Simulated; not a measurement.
Single-point calculation, with input and output: BSiH2ClO

BSiH2ClO, computed with B2PLYP/def2-SVP, RKS.

The geometry was optimised with B3LYP/def2-SVP.

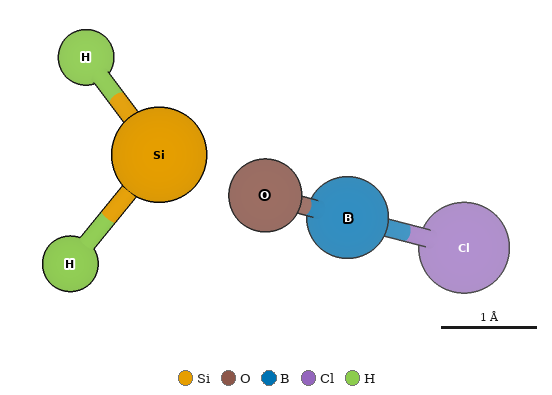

Fig. 1: The structure as given in the input (ball-and-stick view, seen at a tilt). Bond lengths as drawn: B–Cl 1.68 Å, B–O 1.21 Å and H–Si 1.53 Å.

### Input
```yaml
crystal:
  periodic: [false, false, false]
  atoms:
    - {symbol: Si, position_ang: [-0.808077, 0.894416, 0.697169]}
    - {symbol: O, position_ang: [0.365014, -0.450115, -0.329766]}
    - {symbol: B, position_ang: [0.980303, -1.411479, -0.739948]}
    - {symbol: Cl, position_ang: [1.816662, -2.764162, -1.274520]}
    - {symbol: H, position_ang: [0.334655, 1.907130, 0.570429]}
    - {symbol: H, position_ang: [-1.426157, 1.299310, -0.645064]}
basis:
  gaussian:
    orbitals: def2-SVP
hamiltonian:
  xc: {name: B2PLYP}
correlation:
  frozen_orbitals: {B: 1, Cl: 5, H: 0, O: 1, Si: 5}
```

Hardware: 1 thread of Arm Neoverse V2, 24 GiB of memory available, shared host.

Launch command:
```bash
dft run input.yaml --threads 1 --pin off --max-ram 3480MiB --events-out events.jsonl --progress --plain --runs-dir runs
```

### Log
```
Functional definition: B2PLYP
  name "B2PLYP"
  parameter a = 0.53
  parameter c = 0.27
  exchange = (1 - a)*b88_x + a*exact_x
  correlation = (1 - c)*lyp_c + c*(mp2_os + mp2_ss)
703 factors; integrals over basis functions are off by at most 8.8e-4 eV
mean field evaluation 1: about -23129.8612 eV, gradient 4.1e1 eV
mean field evaluation 2: about -23130.0510 eV, gradient 4.1e1 eV
mean field evaluation 4: about -23133.4902 eV, gradient 2.1e0 eV
mean field evaluation 8: about -23133.5156 eV, gradient 8.8e-2 eV
mean field evaluation 16: about -23133.5156 eV, gradient 4.4e-5 eV
mean field -23133.51563199 eV, -850.1410190154 hartree, gradient 3.9e-6 eV, S^2 0.000000; 0 other end points of the search recorded, 0 dependent functions left out
12 core orbitals not correlated: weight in the atoms' cores, before any rotation towards them, 1.000 or more for the frozen orbitals, at most 0.000 for the correlated occupied ones
reference -23133.51578850 eV, -850.1410247673 hartree; 11, 11 occupied and 51, 51 virtual orbitals, 703 factors
second order -16.50609913 eV of doubles, -0.00000000 eV of singles
Total energy: -23137.97243527 eV, -850.3048035151 hartree
```

### Summary

| quantity | value |
| --- | --- |
| outcome | converged |
| total energy | −850.304804 hartree |
| SCF energy | −850.141025 hartree |
| basis functions | 74 |
| SCF solution under orbital rotations | stable |
| wall time | 2.5 s |
| peak memory | 0.13 GiB |
